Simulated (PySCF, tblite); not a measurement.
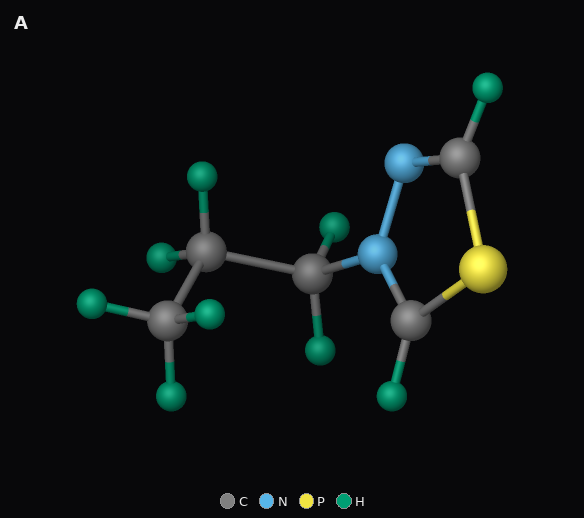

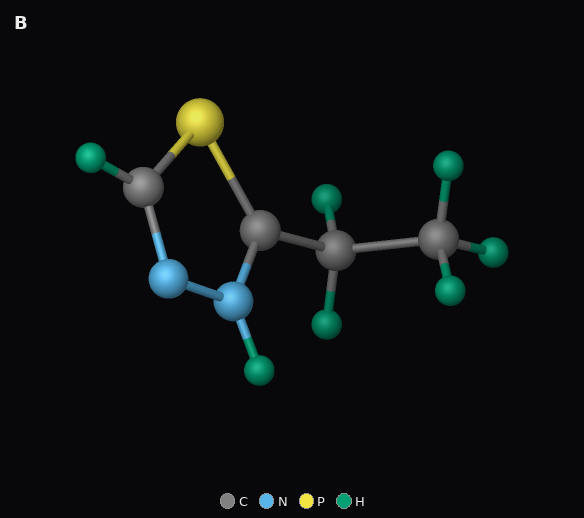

Two related species, optimised with GFN2-xTB; properties computed with PySCF 2.14.0. Both: charge 0, singlet.

### Identify both.

A is C5H9N2P (CCCn1cpcn1), B is C4H7N2P (CCc1[nH]ncp1).

Compare them. With PBE0/pcSseg-1: dipole moment (D), HOMO–LUMO gap (eV), HOMO energy (Kohn–Sham orbital) (eV), shielding of P (ppm), Hirshfeld charge of P (e), IAO charge of P (e). With GFN2-xTB: mean P–C length (Å).

```csv
quantity,A,B
dipole moment (D),2.96,2.92
HOMO–LUMO gap (eV),6.40,6.36
HOMO energy (Kohn–Sham orbital) (eV),−6.84,−6.80
shielding of P (ppm),209.9,224.6
Hirshfeld charge of P (e),0.00,0.00
IAO charge of P (e),0.23,0.20
mean P–C length (Å),1.740,1.747
```

Each is one conformer, and GFN2-xTB frequency runs at these geometries show minima.

The geometry is semi-empirical. Around P such bond lengths and angles can be off by a tenth of an ångström or more and by several degrees, and values that hang on the shape move with them.

Cost: of two of the runs behind this (PBE0/pcSseg-1 NMR shielding; inputs of 14 to 17 atoms), the shorter needed 67 s of wall time and the longer 82 s, on one thread (processor not recorded).
